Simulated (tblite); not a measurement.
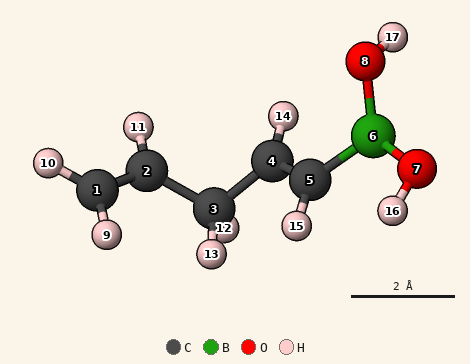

**Figure 1.** The input geometry (ball-and-stick view, seen at a tilt; atoms are numbered from 1 in the order of the input). Bond lengths as drawn: B–C 1.57 Å, B–O 1.47 to 1.48 Å, C–C 1.35 to 1.51 Å, C–H 1.08 to 1.12 Å and H–O 1.00 to 1.01 Å.

# C5H9BO2: geometry relaxation (part 1 of 2)

The run: geometry relaxation of C5H9BO2. Method and program: GFN2-xTB geometry optimisation, gas phase (tblite 0.8.0).

It belongs to a series of runs on one base structure; here: constitutional isomer.

## The program's output
```
step      E/eV     max force
  0    -669.84911    4.209
  1    -670.45044    2.639
  2    -670.72990    1.562
  3    -670.80829    0.920
  4    -670.85298    0.482
  5    -670.87602    0.433
  6    -670.90330    0.480
  7    -670.93388    0.519
  8    -670.95514    0.380
  9    -670.96755    0.291
 10    -670.97717    0.243
 11    -670.98836    0.265
 12    -670.99974    0.290
 13    -671.00983    0.300
 14    -671.01804    0.253
 15    -671.02669    0.298
 16    -671.04161    0.384
 17    -671.06608    0.768
 18    -671.10242    0.784
 19    -671.16717    0.704
 20    -671.23235    0.991
 21    -671.20849    2.732
 22    -671.33498    1.511
 23    -671.38362    0.697
 24    -671.42646    0.741
 25    -671.47175    1.032
 26    -671.49475    0.355
 27    -671.51298    0.234
 28    -671.52035    0.217
 29    -671.52774    0.201
 30    -671.53439    0.162
 31    -671.53910    0.130
 32    -671.54175    0.154
 33    -671.54358    0.132
 34    -671.54557    0.102
 35    -671.54811    0.092
 36    -671.54941    0.082
 37    -671.55076    0.094
 38    -671.55230    0.119
 39    -671.55425    0.151
 40    -671.55599    0.121
 41    -671.55717    0.068
 42    -671.55800    0.065
 43    -671.55890    0.079
 44    -671.55998    0.102
 45    -671.56097    0.084
 46    -671.56160    0.047
 47    -671.56200    0.042
 48    -671.56242    0.046
 49    -671.56288    0.048
 50    -671.56328    0.039
 51    -671.56358    0.040
 52    -671.56386    0.035
 53    -671.56417    0.037
 54    -671.56448    0.035
 55    -671.56475    0.040
 56    -671.56498    0.053
 57    -671.56521    0.053
 58    -671.56546    0.049
 59    -671.56567    0.033
 60    -671.56584    0.028
 61    -671.56603    0.055
 62    -671.56627    0.049
 63    -671.56657    0.067
 64    -671.56681    0.044
 65    -671.56697    0.032
 66    -671.56711    0.027
 67    -671.56727    0.031
 68    -671.56744    0.029
 69    -671.56758    0.030
 70    -671.56769    0.023
 71    -671.56778    0.020
 72    -671.56787    0.022
 73    -671.56796    0.027
 74    -671.56806    0.028
 75    -671.56817    0.027
 76    -671.56833    0.034
 77    -671.56854    0.041
 78    -671.56881    0.050
 79    -671.56909    0.061
 80    -671.56935    0.055
 81    -671.56961    0.049
 82    -671.56990    0.047
 83    -671.57022    0.037
 84    -671.57046    0.035
 85    -671.57059    0.025
 86    -671.57067    0.023
 87    -671.57074    0.021
 88    -671.57082    0.017
 89    -671.57089    0.015
 90    -671.57094    0.015
 91    -671.57098    0.014
 92    -671.57101    0.013
 93    -671.57103    0.010
 94    -671.57105    0.010
 95    -671.57107    0.012
 96    -671.57109    0.013
 97    -671.57112    0.013
 98    -671.57116    0.016
 99    -671.57122    0.018
100    -671.57129    0.023
101    -671.57136    0.024
102    -671.57143    0.022
103    -671.57150    0.019
104    -671.57160    0.026
105    -671.57171    0.027
106    -671.57184    0.025
107    -671.57195    0.022
108    -671.57204    0.018
109    -671.57210    0.021
110    -671.57216    0.022
111    -671.57221    0.017
112    -671.57226    0.020
113    -671.57231    0.018
114    -671.57235    0.023
115    -671.57241    0.016
116    -671.57245    0.012
117    -671.57247    0.011
118    -671.57248    0.013
119    -671.57249    0.007
```

## Trajectory as extended XYZ (Å, eV, eV/Å), 13 of the 120 frames kept, from step=0 to step=119
```
17
Properties=species:S:1:pos:R:3:forces:R:3 step=0 energy=-669.84911
C    -2.8138    0.3802    1.1283    0.4870  -0.2210  -1.1040
C    -2.2620    0.1817   -0.0882   -0.7630   0.0570   1.5150
C    -1.1729   -0.8424   -0.2741   -0.9640  -0.2600  -1.0330
C     0.0794   -0.1950   -0.7866    0.4700  -0.9620   2.0550
C     1.1498   -0.3569    0.0148    0.3170   0.4800  -1.5340
B     2.5393    0.2516   -0.3818    1.7800   2.0050   3.2440
O     3.6720   -0.2030    0.4626   -2.5250  -0.1220  -0.1290
O     2.6318    1.6711   -0.7675    0.4530  -2.7790  -2.2080
H    -2.4657   -0.2262    1.9843   -0.4560   0.6410  -0.5780
H    -3.6088    1.1234    1.2708    0.5560  -0.5340   0.0940
H    -2.5988    0.7715   -0.9450    0.2750  -0.3170   0.2870
H    -1.4664   -1.5869   -1.0584   -0.1390   0.4050   0.4530
H    -1.0348   -1.4095    0.6730    0.1500   0.5250  -0.6530
H     0.1184    0.3423   -1.7176   -0.1770  -0.0630   0.0730
H     1.0517   -0.9121    0.9513    0.0040   0.1530  -0.4520
H     3.3038   -0.7003    1.2643    0.9120   0.7760  -1.8570
H     2.8699    1.7225   -1.7401   -0.3800   0.2150   1.8270
17
Properties=species:S:1:pos:R:3:forces:R:3 step=10 energy=-670.97717
C    -2.8180    0.3761    1.1068   -0.0290   0.0440   0.0620
C    -2.2833    0.1627   -0.0798    0.0540  -0.0400  -0.0440
C    -1.2249   -0.8751   -0.3181    0.0900   0.0450  -0.0090
C     0.0736   -0.2296   -0.7184   -0.1060   0.0020   0.0600
C     1.1606   -0.3050    0.0470    0.0680  -0.0960  -0.1110
B     2.5662    0.3974   -0.1756   -0.1820  -0.0400   0.1110
O     3.6390   -0.0755    0.5180   -0.0350   0.0830  -0.1060
O     2.6847    1.5592   -0.8643   -0.0620   0.0430   0.0330
H    -2.5144   -0.1872    1.9760   -0.0120  -0.0150  -0.0560
H    -3.5797    1.1165    1.2792   -0.0080   0.0500  -0.0560
H    -2.5821    0.7451   -0.9440    0.0070  -0.0470   0.0740
H    -1.5708   -1.5712   -1.0938    0.0910   0.0890   0.0650
H    -1.0465   -1.4140    0.6144   -0.1490  -0.1720  -0.0860
H     0.0615    0.3284   -1.6504    0.0650   0.0060   0.2030
H     1.0744   -0.9414    0.9337    0.0230   0.2030  -0.1050
H     3.4348   -0.7845    1.1289    0.0880   0.0290  -0.0750
H     2.9180    1.7101   -1.7695    0.0960  -0.1840   0.0390
17
Properties=species:S:1:pos:R:3:forces:R:3 step=20 energy=-671.23235
C    -2.8358    0.3873    1.1095   -0.0060  -0.0200  -0.0060
C    -2.3051    0.1307   -0.0691    0.3250  -0.0980  -0.2300
C    -1.2563   -0.9151   -0.3326    0.4810   0.0350  -0.0950
C     0.0628   -0.2134   -0.6293   -0.3270  -0.0410   0.2230
C     1.1505   -0.2853    0.1446   -0.1780  -0.0360   0.1460
B     2.5105    0.4601   -0.1316   -0.4580  -0.3000  -0.0490
O     3.7146    0.0217    0.3586   -0.6200  -0.2750   0.1740
O     2.4307    1.5094   -0.9774    0.5150  -0.2120  -0.8200
H    -2.5831   -0.1613    1.9995    0.0530  -0.1360  -0.0090
H    -3.5627    1.1649    1.2421   -0.1030   0.1390  -0.0060
H    -2.5513    0.7358   -0.9323   -0.1230  -0.0070   0.0320
H    -1.5210   -1.5150   -1.2274   -0.0160   0.1960   0.4900
H    -1.1448   -1.5570    0.5516   -0.0440   0.0360  -0.3040
H     0.0198    0.4112   -1.5287    0.2820  -0.1730   0.4610
H     1.1265   -0.9421    1.0144   -0.2360   0.0090  -0.0710
H     3.5618   -0.6990    0.9820    0.3750   0.2380  -0.2320
H     3.1759    1.4792   -1.5839    0.0800   0.6450   0.2960
17
Properties=species:S:1:pos:R:3:forces:R:3 step=30 energy=-671.53439
C    -2.8370    0.3894    1.1062   -0.0410  -0.0510  -0.0460
C    -2.3048    0.1319   -0.0720    0.0460  -0.0360  -0.0570
C    -1.2600   -0.9140   -0.3188    0.0770   0.0440  -0.0810
C     0.0376   -0.2062   -0.5737   -0.0580  -0.0590   0.0030
C     1.1149   -0.2961    0.1975    0.0060  -0.0240  -0.0260
B     2.4526    0.4005   -0.2184    0.0950  -0.0440  -0.0050
O     3.6650    0.0218    0.2882    0.0030   0.0900   0.0080
O     2.4272    1.3537   -1.1789    0.0390  -0.1040   0.0450
H    -2.5793   -0.1887    1.9782   -0.0410   0.0320   0.0270
H    -3.5632    1.1732    1.2300   -0.0170   0.0170   0.0960
H    -2.5609    0.7345   -0.9338   -0.0290  -0.0220   0.0030
H    -1.5182   -1.4992   -1.2102   -0.0420   0.0350   0.1110
H    -1.1587   -1.5863    0.5396   -0.0650   0.1080  -0.1010
H     0.0875    0.4415   -1.4405   -0.1220  -0.0900   0.0260
H     1.0650   -0.9414    1.0716    0.0770   0.0550  -0.0470
H     3.6257   -0.6532    0.9622    0.0420  -0.0180   0.0140
H     3.2997    1.6508   -1.4370    0.0300   0.0660   0.0300
17
Properties=species:S:1:pos:R:3:forces:R:3 step=40 energy=-671.55599
C    -2.8572    0.3900    1.1075   -0.0380  -0.0290  -0.0050
C    -2.3213    0.1466   -0.0733    0.0140   0.0080   0.0160
C    -1.2719   -0.8995   -0.3100   -0.0280   0.0280  -0.0110
C     0.0364   -0.2262   -0.5909   -0.0310  -0.0020  -0.0080
C     1.1372   -0.3237    0.1474   -0.0270  -0.0120   0.0000
B     2.4836    0.3753   -0.2423    0.0050  -0.0060   0.0060
O     3.6839    0.0453    0.3236    0.0140   0.0530  -0.0250
O     2.4627    1.3295   -1.1997    0.1170  -0.0030   0.0300
H    -2.5936   -0.1951    1.9749   -0.0090   0.0460  -0.0100
H    -3.5875    1.1676    1.2594    0.0110  -0.0280  -0.0110
H    -2.5943    0.7396   -0.9380    0.0290  -0.0160   0.0480
H    -1.5425   -1.4943   -1.1873   -0.0530  -0.0310   0.0070
H    -1.1916   -1.5583    0.5558    0.0250   0.0180   0.0100
H     0.0491    0.3964   -1.4761    0.0510  -0.0120   0.0200
H     1.1075   -0.9377    1.0432   -0.0310  -0.0490  -0.0390
H     3.6666   -0.6435    0.9864   -0.0370   0.0460  -0.0320
H     3.3257    1.7003   -1.3905   -0.0110  -0.0110   0.0040
17
Properties=species:S:1:pos:R:3:forces:R:3 step=50 energy=-671.56328
C    -2.8736    0.3871    1.1140   -0.0140   0.0000  -0.0040
C    -2.3227    0.1554   -0.0625    0.0260   0.0160   0.0250
C    -1.2751   -0.8918   -0.3036   -0.0200  -0.0050   0.0080
C     0.0381   -0.2407   -0.6170   -0.0240   0.0230   0.0130
C     1.1463   -0.3509    0.1094   -0.0170   0.0190  -0.0020
B     2.4915    0.3714   -0.2555    0.0060  -0.0260  -0.0090
O     3.6859    0.0704    0.3364    0.0010   0.0080   0.0220
O     2.4926    1.3338   -1.2046    0.0220  -0.0030  -0.0220
H    -2.6103   -0.1875    1.9882   -0.0060   0.0050  -0.0330
H    -3.6152    1.1549    1.2588    0.0100  -0.0040  -0.0130
H    -2.5954    0.7507   -0.9251    0.0200  -0.0160   0.0300
H    -1.5799   -1.5051   -1.1572    0.0060  -0.0100  -0.0210
H    -1.1820   -1.5335    0.5736    0.0270  -0.0020   0.0170
H     0.0549    0.3809   -1.5019   -0.0110   0.0090   0.0040
H     1.1117   -0.9770    0.9977    0.0140  -0.0010  -0.0290
H     3.6651   -0.6136    1.0026   -0.0090  -0.0030   0.0040
H     3.3612    1.7075   -1.3633   -0.0320  -0.0100   0.0100
17
Properties=species:S:1:pos:R:3:forces:R:3 step=60 energy=-671.56584
C    -2.8843    0.3846    1.1172    0.0060   0.0080  -0.0080
C    -2.3168    0.1565   -0.0514    0.0220   0.0090   0.0050
C    -1.2715   -0.8909   -0.2924   -0.0080  -0.0150  -0.0070
C     0.0327   -0.2346   -0.6279   -0.0040  -0.0030   0.0170
C     1.1497   -0.3593    0.0822    0.0030  -0.0050  -0.0090
B     2.4951    0.3651   -0.2676    0.0130  -0.0030  -0.0150
O     3.6773    0.0855    0.3587    0.0060  -0.0040   0.0030
O     2.5079    1.3164   -1.2270   -0.0100   0.0190  -0.0020
H    -2.6324   -0.1928    1.9921   -0.0250  -0.0050  -0.0110
H    -3.6239    1.1559    1.2494    0.0000   0.0000   0.0170
H    -2.5718    0.7592   -0.9135   -0.0090  -0.0060   0.0090
H    -1.5858   -1.5116   -1.1374    0.0080  -0.0160  -0.0170
H    -1.1575   -1.5264    0.5876   -0.0170   0.0140   0.0020
H     0.0324    0.3967   -1.5063    0.0050   0.0050   0.0260
H     1.1218   -1.0020    0.9582    0.0020  -0.0040  -0.0030
H     3.6490   -0.6018    1.0212   -0.0090   0.0070   0.0170
H     3.3711    1.7116   -1.3529    0.0160  -0.0020  -0.0230
```

Run time: the GFN2-xTB geometry optimisation behind this (17 atoms in its input) took 0.6 s (wall time) on one thread of Arm Neoverse V2, with a peak memory of 0.18 GiB. The host was shared with other jobs, which can slow a run.
